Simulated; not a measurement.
# (LiCl)1(MgS)3 [001] superlattice, started as rocksalt type: phonons and vibrational spectra

How does (LiCl)1(MgS)3 [001] superlattice, started as rocksalt type vibrate, and is this structure a minimum?

Program: an electronic-structure code. Level of theory: DFT PBE, scalar-relativistic, plane waves, PAW. Results are calculated unless marked as measured.

The structure was built from a prototype and need not be the compound's stable phase.

## Step 1: The structure

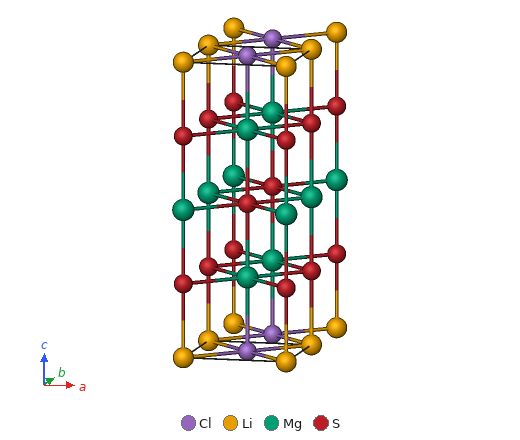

The starting structure, seen slightly off an axis (chlorine purple, lithium orange, magnesium teal, sulfur red). 1×2×1 cells are drawn. Some periodic images of atoms are drawn too.

## Step 2: Bringing the structure to rest

Harmonic phonons are second derivatives at a point where the forces vanish, and they are wanted at zero stress, so atoms and cell are relaxed first.

The input, input.yaml:

```yaml
crystal:
  lattice:
    - [2.5925, 2.5925, 0.0]
    - [-2.5925, 2.5925, 0.0]
    - [0.0, 0.0, 10.37]
  atoms:
    - { symbol: Cl, position: [0.5, 0.5, 0.0] }
    - { symbol: Li, position: [0.0, 0.0, 0.0] }
    - { symbol: Mg, position: [0.5, 0.5, 0.25] }
    - { symbol: Mg, position: [0.0, 0.0, 0.5] }
    - { symbol: Mg, position: [0.5, 0.5, 0.75] }
    - { symbol: S, position: [0.0, 0.0, 0.25] }
    - { symbol: S, position: [0.5, 0.5, 0.5] }
    - { symbol: S, position: [0.0, 0.0, 0.75] }
kpoints:
  mp_grid: { grid: [6, 6, 2] }
hamiltonian:
  xc: pbe
scf:
  occupations: { method: gaussian, width: 0.02 }
output:
  forces: true
  stress: true
  eigenvalues: true
relax:
  adjacent_minimum: "off"
  f_tol: 0.005
  max_steps: 80
  cell: { stress_tol: 0.05 }
```

Started as:

```sh
dft run input.yaml --threads 4 --pin off --max-ram 14336MiB --backend cpu --events-out ev --progress --plain --runs-dir out
```

Numbers of over 12 decimals in the logs are rounded to 6 here.

The program printed:

```text
Engine: dft, aarch64-unknown-linux-gnu
Pseudopotentials: kind: paw
Pseudopotential: Cl, paw, valence charge 7, recommended cutoff 420 eV (normal), Cl.paw
Pseudopotential: Li, paw, valence charge 3, recommended cutoff 420 eV (normal), Li.paw
Pseudopotential: Mg, paw, valence charge 10, recommended cutoff 420 eV (normal), Mg.paw
Pseudopotential: S, paw, valence charge 6, recommended cutoff 420 eV (normal), S.paw
Functional definition: PBE
  parameter kappa = 0.804
  parameter beta = 0.066725
  exchange = pbe_x(kappa = kappa, mu = beta*pi^2/3)
  correlation = pbe_c(beta = beta)
Crystal: 8 atoms, lattice volume = 139.395 Å³
Basis set: ecut = 420 eV, 2755 PW (Γ), exchange–correlation on 50×50×144 points (8 copies of the dense FFT grid, shifted against one another)
Bands: 37, of which v1, the nominal top of the filled ones, is band 29 counted from 1 (28 counted from 0)
Symmetry: 16 space group operations
Space group: P4/mmm (ITA 123), of the structure as read, at distance tolerance 5.2e-5 Å
k-points: 20 of 72
Non-local potential: Cl, projectors of the file, l = 0: 2, l = 1: 2, l = 2: 2
Non-local potential: Li, projectors of the file, l = 0: 3, l = 1: 2, l = 2: 1
Non-local potential: Mg, projectors of the file, l = 0: 3, l = 1: 2, l = 2: 1
Non-local potential: S, projectors of the file, l = 0: 2, l = 1: 2, l = 2: 2
PAW form: soft (Blöchl's): semilocal exchange-correlation on the pseudo side does not see the compensation charge
PAW one-centre angular grid: Cl, 110 points (default); XC on 64 Gauss nodes
PAW one-centre angular grid: Li, 110 points (default); XC on 64 Gauss nodes
PAW one-centre angular grid: Mg, 110 points (default); XC on 64 Gauss nodes
PAW one-centre angular grid: S, 110 points (default); XC on 64 Gauss nodes
Initial density: superposition of atomic densities (neutral atoms: chi_scale 0, normalization atom), corrected by the library's trained network
Initial wavefunctions: pseudopotential atomic-orbital guess
Functional: x = pbe(κ = 0.804, μ = 0.219515), c = pbe(β = 0.066725)
SCF iter   1: F=—  HF=-9773.866276 eV  |F-HF|=—  |Δ(HF+E_count)|=         —  Δρ=8.56e-4  dr2=4.21e-3  ethr=1.77e-3  ⟨swp⟩=8.1  Hψ=3303  notcnv=0
preconditioner: auto → Resta (q_TF=auto, 2.357 Å⁻¹)  ε∞=3.7  [insulator: Δε(μ)=2.745 eV  Ē_g=10.894 eV  σ=0.020 eV  W_gap=1.00  n_scr=26 (ndim 8)  ℏωp=17.8 eV  f_vac=0.000  D(μ)=0.00/eV (n_scr^D=0)  ε∞_Penn≈3.7]
SCF iter   2: F=—  HF=-9773.861696 eV  |F-HF|=—  |Δ(HF+E_count)|=   4.58e-3  Δρ=3.79e-4  dr2=4.62e-4  ethr=7.27e-6  ⟨swp⟩=2.4  Hψ=1425  notcnv=0  defer=41
SCF iter   3: F=—  HF=-9773.861660 eV  |F-HF|=—  |Δ(HF+E_count)|=   3.65e-5  Δρ=1.63e-4  dr2=6.20e-5  ethr=7.97e-7  ⟨swp⟩=2.1  Hψ=854  notcnv=0  defer=41
SCF iter   4: F=—  HF=-9773.862048 eV  |F-HF|=—  |Δ(HF+E_count)|=   3.88e-4  Δρ=5.10e-5  dr2=5.66e-6  ethr=1.07e-7  ⟨swp⟩=2.0  Hψ=933  notcnv=0  defer=41
SCF iter   5: F=—  HF=-9773.862049 eV  |F-HF|=—  |Δ(HF+E_count)|=   1.23e-6  Δρ=1.28e-5  dr2=2.90e-7  ethr=9.76e-9  ⟨swp⟩=2.0  Hψ=989  notcnv=0  defer=41
SCF iter   6: F=-9773.862049 eV  HF=-9773.862049 eV  |F-HF|=1.35e-9  |Δ(HF+E_count)|=   2.05e-7  Δρ=2.44e-6  dr2=9.37e-9  ethr=1.72e-10  ⟨swp⟩=9.2  Hψ=3042  notcnv=0
SCF 1 converged in 6 iterations: F = -9773.862049 eV  dr2 = 9.37e-9
  greatest PAW one-centre occupation: 1.000 electrons in one spin orbital (limit 2), on the Mg atom at site 3 (counted from 0), in its partial waves of l = 0
relax step   1: F+E_penalty+E_count = -9773.86204945 eV  Δ(F+E_penalty+E_count) = +0.000e0 eV  max|allowed force component| = 3.458e-1 eV/Å  Δτ_max = 0.0000 Å  P = +1.129 GPa  Ω = 139.395 Å³  (6 SCF iters, dr2 threshold 1.00e-7 eV, accepted)
Crystal: 8 atoms, lattice volume = 141.147 Å³
Initial density: handed on by an earlier stage of this run
Initial wavefunctions: those handed on with the density
iter 1 solved again at ethr=2.33e-5 eV; its pass at ethr=3.10e-3 eV (dr2=1.35e-2 eV) is discarded
SCF iter   1: F=—  HF=-9773.896506 eV  |F-HF|=—  |Δ(HF+E_count)|=         —  Δρ=2.67e-3  dr2=1.35e-2  ethr=2.33e-5  ⟨swp⟩=1.9  Hψ=3617  notcnv=0
preconditioner: auto → Resta (q_TF=auto, 2.352 Å⁻¹)  ε∞=3.7  [insulator: Δε(μ)=2.813 eV  Ē_g=10.830 eV  σ=0.020 eV  W_gap=1.00  n_scr=26 (ndim 8)  ℏωp=17.7 eV  f_vac=0.000  D(μ)=0.00/eV (n_scr^D=0)  ε∞_Penn≈3.7]
SCF iter   2: F=—  HF=-9773.893588 eV  |F-HF|=—  |Δ(HF+E_count)|=   2.92e-3  Δρ=1.43e-3  dr2=3.12e-3  ethr=2.33e-5  ⟨swp⟩=2.4  Hψ=947  notcnv=0
SCF iter   3: F=—  HF=-9773.892828 eV  |F-HF|=—  |Δ(HF+E_count)|=   7.61e-4  Δρ=2.04e-4  dr2=9.47e-5  ethr=5.38e-6  ⟨swp⟩=2.1  Hψ=1401  notcnv=0
SCF iter   4: F=—  HF=-9773.893188 eV  |F-HF|=—  |Δ(HF+E_count)|=   3.60e-4  Δρ=6.24e-5  dr2=6.38e-6  ethr=1.63e-7  ⟨swp⟩=2.0  Hψ=1218  notcnv=0
SCF iter   5: F=-9773.893189 eV  HF=-9773.893189 eV  |F-HF|=4.92e-8  |Δ(HF+E_count)|=   1.34e-6  Δρ=1.11e-5  dr2=1.92e-7  ethr=1.38e-9  ⟨swp⟩=7.2  Hψ=3078  notcnv=0
SCF 2 converged in 5 iterations: F = -9773.893189 eV  dr2 = 1.92e-7
relax step   2: F+E_penalty+E_count = -9773.89318911 eV  Δ(F+E_penalty+E_count) = -3.114e-2 eV  max|allowed force component| = 7.014e-2 eV/Å  Δτ_max = 0.0368 Å  P = +0.221 GPa  Ω = 141.147 Å³  energy of the carried Pulay correction = -4.102e-5 eV  (5 SCF iters, dr2 threshold 8.00e-7 eV, accepted)
Crystal: 8 atoms, lattice volume = 141.836 Å³
Basis set: ecut = 420 eV, 2779 PW (Γ), exchange–correlation on 50×50×144 points (8 copies of the dense FFT grid, shifted against one another)
iter 1 solved again at ethr=3.23e-6 eV; its pass at ethr=3.10e-3 eV (dr2=1.87e-3 eV) is discarded
SCF iter   1: F=—  HF=-9773.896633 eV  |F-HF|=—  |Δ(HF+E_count)|=         —  Δρ=1.21e-3  dr2=1.91e-3  ethr=3.23e-6  ⟨swp⟩=3.2  Hψ=3581  notcnv=0
preconditioner: auto → Resta (q_TF=auto, 2.351 Å⁻¹)  ε∞=3.7  [insulator: Δε(μ)=2.834 eV  Ē_g=10.799 eV  σ=0.020 eV  W_gap=1.00  n_scr=26 (ndim 8)  ℏωp=17.6 eV  f_vac=0.000  D(μ)=0.00/eV (n_scr^D=0)  ε∞_Penn≈3.7]
SCF iter   2: F=—  HF=-9773.896243 eV  |F-HF|=—  |Δ(HF+E_count)|=   3.90e-4  Δρ=6.21e-4  dr2=4.08e-4  ethr=3.23e-6  ⟨swp⟩=2.3  Hψ=1069  notcnv=0
SCF iter   3: F=—  HF=-9773.896523 eV  |F-HF|=—  |Δ(HF+E_count)|=   2.80e-4  Δρ=1.09e-4  dr2=1.94e-5  ethr=7.04e-7  ⟨swp⟩=2.0  Hψ=1117  notcnv=0
SCF iter   4: F=—  HF=-9773.896525 eV  |F-HF|=—  |Δ(HF+E_count)|=   2.68e-6  Δρ=2.53e-5  dr2=9.84e-7  ethr=3.35e-8  ⟨swp⟩=2.0  Hψ=1240  notcnv=0
SCF iter   5: F=-9773.896526 eV  HF=-9773.896526 eV  |F-HF|=1.66e-9  |Δ(HF+E_count)|=   4.12e-7  Δρ=5.34e-6  dr2=5.80e-8  ethr=1.38e-9  ⟨swp⟩=5.8  Hψ=2860  notcnv=0
SCF 3 converged in 5 iterations: F = -9773.896526 eV  dr2 = 5.80e-8
relax step   3: F+E_penalty+E_count = -9773.89652579 eV  Δ(F+E_penalty+E_count) = -3.337e-3 eV  max|allowed force component| = 2.244e-2 eV/Å  Δτ_max = 0.0146 Å  P = -0.009 GPa  Ω = 141.836 Å³  energy of the carried Pulay correction = -5.701e-5 eV  (5 SCF iters, dr2 threshold 8.00e-7 eV, accepted)
[...]
relax step   4: F+E_penalty+E_count = -9773.89723052 eV  Δ(F+E_penalty+E_count) = -7.047e-4 eV  max|allowed force component| = 2.946e-3 eV/Å  Δτ_max = 0.0082 Å  P = -0.024 GPa  Ω = 141.995 Å³  energy of the carried Pulay correction = -6.070e-5 eV  (5 SCF iters, dr2 threshold 1.14e-7 eV, accepted)
[...]
relax step   5: F+E_penalty+E_count = -9773.89729465 eV  Δ(F+E_penalty+E_count) = -6.413e-5 eV  max|allowed force component| = 5.772e-3 eV/Å  Δτ_max = 0.0009 Å  P = -0.036 GPa  Ω = 142.022 Å³  energy of the carried Pulay correction = -6.132e-5 eV  (4 SCF iters, dr2 threshold 1.43e-8 eV, accepted)
[...]
relax step   6: F+E_penalty+E_count = -9773.89731551 eV  Δ(F+E_penalty+E_count) = -2.086e-5 eV  max|allowed force component| = 9.503e-4 eV/Å  Δτ_max = 0.0014 Å  P = +0.009 GPa  Ω = 141.938 Å³  energy of the carried Pulay correction = -5.939e-5 eV  (5 SCF iters, dr2 threshold 2.08e-9 eV, accepted)
Initial wavefunctions: pseudopotential atomic-orbital guess (no wavefunctions were taken with the density)
iter 1 solved again at ethr=7.48e-8 eV; its pass at ethr=3.10e-3 eV (dr2=4.34e-5 eV) is discarded
SCF iter   1: F=—  HF=-9773.897036 eV  |F-HF|=—  |Δ(HF+E_count)|=         —  Δρ=3.91e-5  dr2=9.21e-8  ethr=7.48e-8  ⟨swp⟩=3.6  Hψ=5332  notcnv=0
preconditioner: auto → Resta (q_TF=auto, 2.350 Å⁻¹)  ε∞=3.7  [insulator: Δε(μ)=2.830 eV  Ē_g=10.793 eV  σ=0.020 eV  W_gap=1.00  n_scr=26 (ndim 8)  ℏωp=17.6 eV  f_vac=0.000  D(μ)=0.00/eV (n_scr^D=0)  ε∞_Penn≈3.7]
SCF iter   2: F=—  HF=-9773.897363 eV  |F-HF|=—  |Δ(HF+E_count)|=   3.27e-4  Δρ=1.97e-5  dr2=2.68e-8  ethr=1.59e-10  ⟨swp⟩=3.0  Hψ=1555  notcnv=0
SCF iter   3: F=—  HF=-9773.897369 eV  |F-HF|=—  |Δ(HF+E_count)|=   5.41e-6  Δρ=9.67e-6  dr2=4.82e-9  ethr=4.62e-11  ⟨swp⟩=2.0  Hψ=1243  notcnv=0
SCF iter   4: F=-9773.897370 eV  HF=-9773.897370 eV  |F-HF|=1.25e-9  |Δ(HF+E_count)|=   1.70e-6  Δρ=3.20e-7  dr2=5.55e-11  ethr=1.00e-12  ⟨swp⟩=3.7  Hψ=3318  notcnv=0
SCF 7 converged in 4 iterations: F = -9773.897370 eV  dr2 = 5.55e-11
relax step   7: F+E_penalty+E_count = -9773.89737030 eV  Δ(F+E_penalty+E_count) = -5.480e-5 eV  max|allowed force component| = 9.361e-4 eV/Å  Δτ_max = 0.0000 Å  P = +0.009 GPa  Ω = 141.938 Å³  stress off target by 9.73e-3 GPa  SCF on the basis re-selected at this cell (its energy is not comparable with the rows above)  (4 SCF iters)
basis re-selected at this cell: Δ(F+E_penalty+E_count) = -5.480e-5 eV, ΔP = +0.000 GPa vs the last step (what re-selecting the basis moved, of the pressure what is left beyond the Pulay correction that the steps carried, after the strain that the cell walked since its last selection, with what the two solves' SCF thresholds leave and, on support functions, any second-order correction that the steps lacked; it is no m [...]
SCF converged after 4 iterations
Free energy (F): -9773.897370 eV
Harris-Foulkes:  -9773.897370 eV  (|F-HF|=1.25e-9)
Internal energy: -9773.897370 eV  (E = F + TS)
E sigma→0 (E₀):  -9773.897370 eV
Fermi energy:    6.753638 eV
--- Per-component energies (eV) ---
  E_band       = -1121.937737
  E_kinetic    = 738.217598
  E_local      = -5697.225111  (includes V_loc(G=0)·N_el)
  E_nonlocal   = 365.427556
  E_hartree    = 2049.905795
  E_xc         = -501.234554
  E_vxc        = -517.137878  (∫ρ·V_xc dr)
  E_paw        = -3359.791207  (= ΣΔE_a)
  E_vpaw       = -111.031631  (= ΣTr[D̂ρ^β])
  E_aug_tail   = 0.000092  (compensation charges beyond the density's cutoff)
  E_ewald      = -3369.197538
  E_smearing   = -0.000000  (= −TS)
  E_closure    = 0.000000  (closes the sum)
  Σ components = -9773.897370   (vs F -9773.897370, Δ=0.00e0)
--- Forces (eV/Å), atoms counted from 1 ---
  atom   1  Cl    -0.00000000     0.00000000     0.00000000
  atom   2  Li     0.00000000     0.00000000     0.00000000
  atom   3  Mg     0.00000000    -0.00000000    -0.00093608
  atom   4  Mg     0.00000000    -0.00000000     0.00000000
  atom   5  Mg     0.00000000    -0.00000000     0.00093608
  atom   6  S      0.00000000     0.00000000     0.00081426
  atom   7  S     -0.00000000    -0.00000000     0.00000000
  atom   8  S      0.00000000    -0.00000000    -0.00081426
  max |Σ_I F_I| component: 1.08e-19 eV/Å
--- Stress (GPa, compression-positive) ---
        0.009728      -0.000000       0.000000
       -0.000000       0.009728       0.000000
        0.000000       0.000000       0.006437
  P = ⅓ Tr σ = 0.0086 GPa (0.086 kbar)
--- Band table (eV; the first three rows and the last of 20) ---
  k-point 0: bands = [... 25 lower, 4.7281, 5.2059, 5.3383, 5.3383, 8.6620, 9.3173, 10.1856, 10.3693, ... 4 higher]
  k-point 1: bands = [... 25 lower, 4.8584, 4.8584, 5.2533, 5.2533, 8.9783, 9.5812, 10.0146, 10.2678, ... 4 higher]
  k-point 2: bands = [... 25 lower, 4.5160, 4.8152, 5.0655, 5.3302, 9.3622, 10.1154, 10.7218, 11.2630, ... 4 higher]
  k-point 19: bands = [... 25 lower, 3.3255, 3.3883, 3.8552, 4.2494, 8.9644, 9.0736, 9.3326, 10.8491, ... 4 higher]
--- Relaxed structure (6 steps of the walk, 6 accepted, 1 SCFs on fresh bases) ---
  F+E_penalty+E_count = -9773.89737030 eV   max|allowed force component| = 9.361e-4 eV/Å   (the final SCF, on the basis selected at the relaxed cell)
  cell:  # Å, volume = 141.9383 Å³
    - [2.599611, 2.599611, 0.0]
    - [-2.599611, 2.599611, 0.0]
    - [0.0, 0.0, 10.501533]
  atoms:
    - { symbol: Cl, position: [0.5, 0.5, 0] }
    - { symbol: Li, position: [0, 0, 0] }
    - { symbol: Mg, position: [0.5, 0.5, 0.255303] }
    - { symbol: Mg, position: [0, 0, 0.5] }
    - { symbol: Mg, position: [0.5, 0.5, 0.744697] }
    - { symbol: S, position: [0, 0, 0.248160] }
    - { symbol: S, position: [0.5, 0.5, 0.5] }
    - { symbol: S, position: [0, 0, 0.751840] }
```

It took 11 s on 4 threads of Arm Neoverse V1, shared host; peak memory 0.5 GiB; 42 s of CPU time.

Step by step:

| step | energy less that of the first step (eV) | largest force component (eV/Å) | pressure (GPa) | volume (Å³) |
| --- | --- | --- | --- | --- |
| 1 | 0.0000 | 0.3458 | 1.13 | 139.39 |
| 2 | -0.0311 | 0.0701 | 0.22 | 141.15 |
| 3 | -0.0345 | 0.0224 | -0.01 | 141.84 |
| 4 | -0.0352 | 0.0029 | -0.02 | 142.00 |
| 5 | -0.0352 | 0.0058 | -0.04 | 142.02 |
| 6 | -0.0353 | 0.0009 | 0.01 | 141.94 |
| 7* | -0.0353 | 0.0009 | 0.01 | 141.94 |

Relaxation steps marked * repeat the geometry before them on a plane-wave basis chosen anew for their cell, so energy and pressure can jump there.

The run keeps the 16 symmetry operations that it works with, so distortions that break them were not tested.

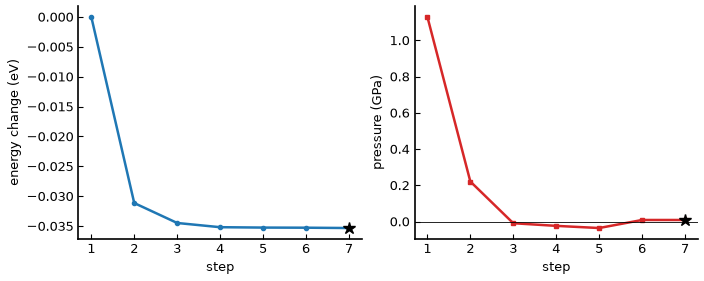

Energy and pressure along the relaxation. Stars mark steps on a basis chosen anew.

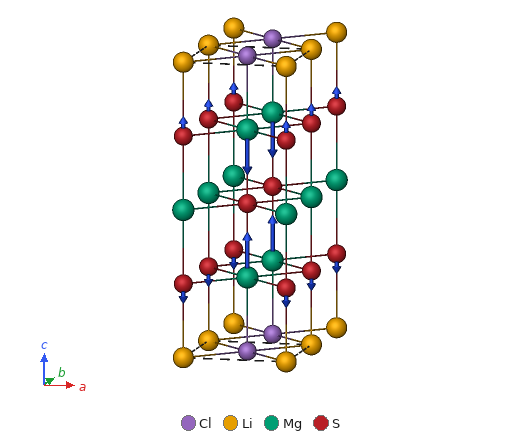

Displacements in the relaxation, exaggerated, measured against the changing cell; the longest in the cell stands for 0.06 Å. 1×2×1 cells are drawn. Some periodic images of atoms are drawn too.

| conventional cell, symmetrised | before | after | change |
| --- | --- | --- | --- |
| a (Å) | 3.666 | 3.676 | +0.3 % |
| b (Å) | 3.666 | 3.676 | +0.3 % |
| c (Å) | 10.370 | 10.502 | +1.3 % |
| volume (Å³/atom) | 17.42 | 17.74 | +1.8 % |

The atoms that moved most (Å, as changes of fractional coordinates times the final cell):

| atom | dx | dy | dz | length |
| --- | --- | --- | --- | --- |
| Mg3 | 0.000 | 0.000 | 0.056 | 0.056 |
| Mg5 | 0.000 | 0.000 | -0.056 | 0.056 |
| S8 | 0.000 | 0.000 | 0.019 | 0.019 |
| S6 | 0.000 | 0.000 | -0.019 | 0.019 |

A gap read on the k-mesh alone can miss the band edges.

Numbers from this step:

```yaml
pressure: 0.008631 GPa
gap_on_the_k_mesh: 2.831 eV
volume_per_atom: 17.74 Å³
direct_gap_on_mesh: 3.324 eV
```

In this step the volume went from 17.42 to 17.74 Å³/atom.

## Step 3: Relaxing to small forces for the phonons

Phonons need a cell at rest on their own settings, so the relaxation is repeated with tight tolerances on forces and stress, using the mesh and the filling of the phonon run that follows.

The input, input.yaml:

```yaml
crystal:
  lattice:
    - [2.5996112585, 2.5996112585, 0.0]
    - [-2.5996112585, 2.5996112585, 0.0]
    - [0.0, 0.0, 10.5015330296]
  atoms:
    - { symbol: Cl, position: [0.5, 0.5, 0.0] }
    - { symbol: Li, position: [0.0, 0.0, 0.0] }
    - { symbol: Mg, position: [0.5, 0.5, 0.2553027325] }
    - { symbol: Mg, position: [0.0, 0.0, 0.5] }
    - { symbol: Mg, position: [0.5, 0.5, 0.7446972675] }
    - { symbol: S, position: [0.0, 0.0, 0.2481603423] }
    - { symbol: S, position: [0.5, 0.5, 0.5] }
    - { symbol: S, position: [0.0, 0.0, 0.7518396577] }
kpoints:
  mp_grid: { grid: [8, 8, 2] }
hamiltonian:
  xc: pbe
scf:
  occupations: { method: fixed }
output:
  forces: true
  stress: true
  eigenvalues: true
relax:
  adjacent_minimum: "off"
  f_tol: 0.001
  max_steps: 60
  cell: { stress_tol: 0.01 }
```

The program printed:

```text
[...]
Crystal: 8 atoms, lattice volume = 141.938 Å³
Basis set: ecut = 420 eV, 2811 PW (Γ), exchange–correlation on 50×50×144 points (8 copies of the dense FFT grid, shifted against one another)
Bands: 37, of which v1, the nominal top of the filled ones, is band 29 counted from 1 (28 counted from 0)
Symmetry: 16 space group operations
[...]
k-points: 30 of 128
[...]
- [-2.599361, 2.599361, 0.0]
    - [0.0, 0.0, 10.503903]
  atoms:
    - { symbol: Cl, position: [0.500000, 0.500000, 0] }
    - { symbol: Li, position: [0, 0, 0] }
    - { symbol: Mg, position: [0.500000, 0.500000, 0.255293] }
    - { symbol: Mg, position: [0, 0, 0.500000] }
    - { symbol: Mg, position: [0.500000, 0.500000, 0.744707] }
    - { symbol: S, position: [0, 0, 0.248160] }
    - { symbol: S, position: [0.500000, 0.500000, 0.500000] }
    - { symbol: S, position: [0, 0, 0.751840] }
[key lines of the parts left out:]
SCF converged after 10 iterations
Free energy (F): -9773.900462 eV
Fermi energy:    5.336631 eV
P = ⅓ Tr σ = 0.0011 GPa (0.011 kbar)
```

Elapsed: 10 s, on 4 threads; peak memory 0.53 GiB; 38 s of CPU time.

Little changed from the start: no atom moved by 0.005 Å and no cell edge by 0.1 %.

This step gave:

```
pressure           : 0.001086 GPa
direct gap on mesh : 3.325 eV
```

The largest force component left is 0.40 meV/Å and the pressure is 0.001 GPa, within the tolerances set. The cell now holds 17.74 Å³/atom.

(Continued in part 2 of 3.)

[Logs are printed without paths, hosts, clocks, repeated set-up lines and the standing remarks that a program may print on its own settings, such as how far it seeks lower states.]

[Hosts, paths, dates, database ids (printed as entryN), source tags and the programs' standing remarks are cut or masked in the printed files.]
